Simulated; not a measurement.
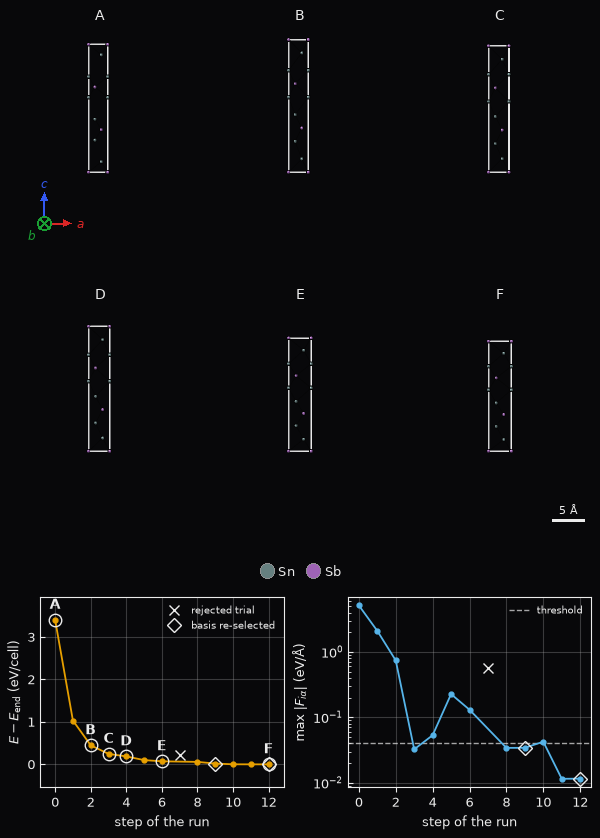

Frames of a relaxation of a crystal of Sn$_{2}$Sb (built on the 3R molybdenite_160 type) (coarse preliminary run), marked on the history of the run. The picture is a ball-and-stick view of the conventional cell (3 times the calculation's cell), seen along the b axis. Lengths and directions refer to the drawn axes.

Case: 3R molybdenite type (R3m, No. 160).

All numbers below come from DFT PBE, scalar-relativistic, plane waves, PAW. (plane-wave cutoff 420 eV; k-point mesh 6 × 6 × 6; occupations gaussian; smearing width 0.1 eV; no spin polarisation; cell and atoms relaxed; force threshold 0.04 eV/Å; at most 70 steps)

Q: Describe the path.

A: The energy falls by 3.405 eV per cell of the calculation in 9 accepted moves (12 points after the start). The largest force component goes from 5.1 to 0.012 eV/Å. The pressure goes from 35.48 to −0.02 GPa. The line search rejected the trial step at point 7 of the run, counted from 0. At 2 points the geometry stayed and the basis and grid were re-selected for the new cell (energy shift of 39.5 meV per cell of the calculation at most each time). The atom that moves furthest relative to the cell is a Sn atom (0.46 Å along −c). By element the largest moves are Sn 0.46 Å, Sb 0.02 Å. The volume changes by +23.8 %, with a = b 3.535 → 4.244 Å (+20.1 %), c 20.530 → 17.637 Å (−14.1 %). Some distances before and after: Sn–Sn 4.040 → 3.230 Å, Sb–Sn 2.643 → 3.115 Å, Sb–Sn 2.642 → 3.071 Å. New near contacts form: Sn–Sn (4.04 → 3.23 Å). Among the angles between lasting bonds that change: Sn–Sb–Sn 78.9° → 75.2°, Sb–Sn–Sb 84.0° → 87.4°, Sn–Sb–Sn 84.0° → 87.4°. The space group stays R3m (No. 160). Energy changes below include the shifts from bases selected anew. From step 0 to 2: Sn atoms move most (0.40 Å), volume +12.1 %, energy −2.956 eV per cell of the calculation. From step 2 to 3: a Sn atom moves most (0.13 Å), volume +1.5 %, energy −0.202 eV per cell of the calculation. From step 3 to 4: a Sn atom moves most (0.02 Å), volume +5.1 %, energy −59.5 meV per cell of the calculation. From step 4 to 6: a Sn atom moves most (0.02 Å), volume +4.0 %, energy −0.115 eV per cell of the calculation. From step 6 to 12: volume −0.4 %, energy −72.0 meV per cell of the calculation.

```
step  E − E(0), meV/atom  largest force component, eV/Å  pressure, GPa  volume, Å³/atom                      note
   0                0.00                         5.1349          35.48           24.685                          
   1             -790.76                         2.0956          11.03           27.459                          
   2             -985.24                         0.7400           4.18           27.665                          
   3            -1052.70                         0.0324           2.28           28.073                          
   4            -1072.52                         0.0532           0.43           29.496                          
   5            -1101.59                         0.2265          -1.72           30.719                          
   6            -1110.87                         0.1306          -1.56           30.687                          
   7            -1064.16                         0.5737           6.30           27.297                  rejected
   8            -1115.58                         0.0341           0.01           29.826                          
   9            -1128.74                         0.0342           0.77           29.826  same geometry, new basis
  10            -1134.40                         0.0424           0.42           30.321                          
  11            -1134.75                         0.0115          -0.01           30.570                          
  12            -1134.88                         0.0115          -0.02           30.570  same geometry, new basis
```

Run time: the PBE cell relaxation behind this (3 atoms in its input) took 93 s of wall time on one thread of Arm Neoverse V1, with a peak memory of 0.37 GiB. Command: `dft run input.yaml --threads 1 --pin off --max-ram 2560MiB --backend cpu --events-out ev --progress --plain --runs-dir out`. The host was shared with other jobs. The program was a development build.
